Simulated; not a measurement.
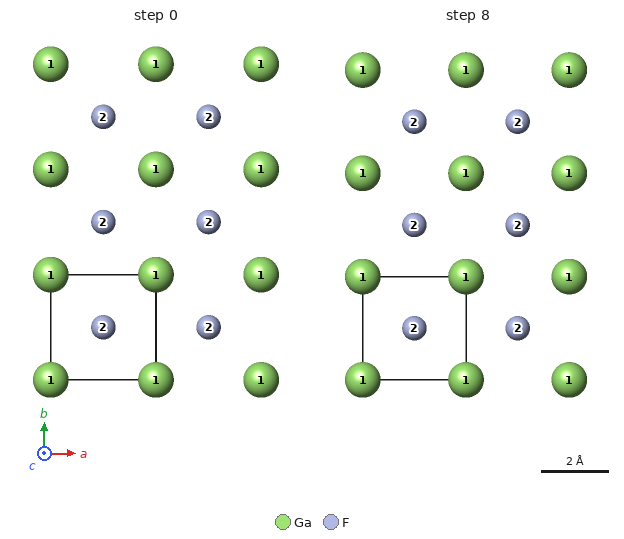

The structure of crystalline GaF (a generated structure, set up in Pm-3m) before (left) and after (right) a relaxation, at one scale.

Style: ball-and-stick. Shown: the cell of the calculation, repeated 2 × 3 × 1 with one cell outlined, along the c axis.

The run lets cell and atoms move.

Theory: Kohn-Sham DFT of a periodic cell, HSEsol, built-in PAW.

Input file:
```yaml
crystal:
  lattice:
    - [3.16592, 0.0, 0.0]
    - [0.0, 3.16592, 0.0]
    - [0.0, 0.0, 3.16592]
  atoms:
    - { symbol: Ga, position: [0.0, 0.0, 0.0] }
    - { symbol: F, position: [0.5, 0.5, 0.5] }
hamiltonian:
  xc:
    exchange: hjs_pbesol
    correlation: pbesol
    exx: { coeff: 0.25, omega: 0.207 }
  pseudopotentials: { kind: paw }
kpoints:
  mp_grid: { grid: [4, 4, 4] }
scf:
  occupations: { method: fermi_dirac, width: 0.05 }
output:
  forces: true
  stress: true
  eigenvalues: true
relax:
  f_tol: 0.01
  max_steps: 40
  cell: { stress_tol: 0.05 }
```

> What changed between the two?

The atoms keep their places relative to the cell (all moves are under 0.005 Å). The drawn cell changes as follows: a = b = c 3.166 → 3.107 Å (−1.9 %); the volume changes by −5.5 %. The space group stays Pm-3m (No. 221). After 5 accepted moves (8 points after the start) the energy has fallen by 13.6 meV per cell of the calculation. All forces vanish by symmetry, so only the cell relaxes. The pressure goes from −2.50 to −0.02 GPa. The line search rejected the trial step at point 3 of the run, counted from 0. The SCF was repeated twice at an unchanged geometry on a basis and grid sized afresh for the cell, which shifted the energy by 2.2 meV per cell of the calculation at most. At step 3 the optimiser overshot: the energy rose above the start, and later steps came back. Cost: 70 s on 1 × NVIDIA H100 80GB HBM3 with 2 threads of AMD EPYC 7R13 Processor (Zen 3), on a shared host, peak memory 1.7 GiB.

Limits of the set-up: without a dispersion correction the spacing of layers or molecules that only dispersion holds together is unreliable.
